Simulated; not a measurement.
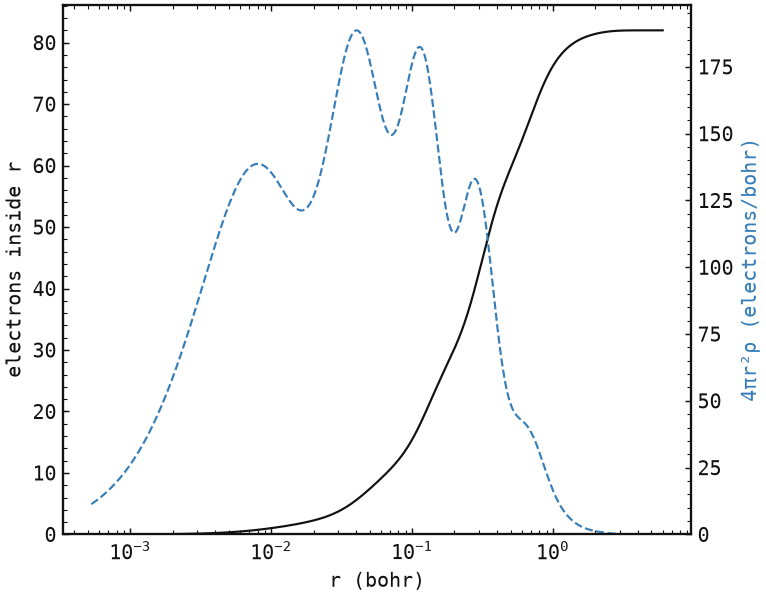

The Am¹³⁺ ion in the configuration [Xe] 4f14 5d10 6s2 6p1 6f1 (high spin). The calculation used the in-house radial solver at this level: scalar-relativistic Kohn-Sham, PBE, spin-polarised, spherical densities, finite nucleus.

```
Z 95
configuration [Hg] 6p1 6f1
relativity scalar-relativistic
functional pbe,pbe
spin polarised
nucleus finite rms 5.9048 fm
c 137.035999084
```

The plot shows the number of electrons inside radius r (solid) and the radial density 4πr²ρ (dashed).

**What does the plot show?**

The count levels off at 82 electrons. Half of them lie within 0.286 bohr, 90 % within 0.881 bohr and 99 % within 1.83 bohr. The radial density has minima at 0.0164, 0.0714 and 0.199 bohr, where the count stands at 1.8, 10.8 and 30.1; these part the shells that the density resolves.

Time and hardware: the run behind this took 0.33 s of wall time on one thread (processor not recorded).
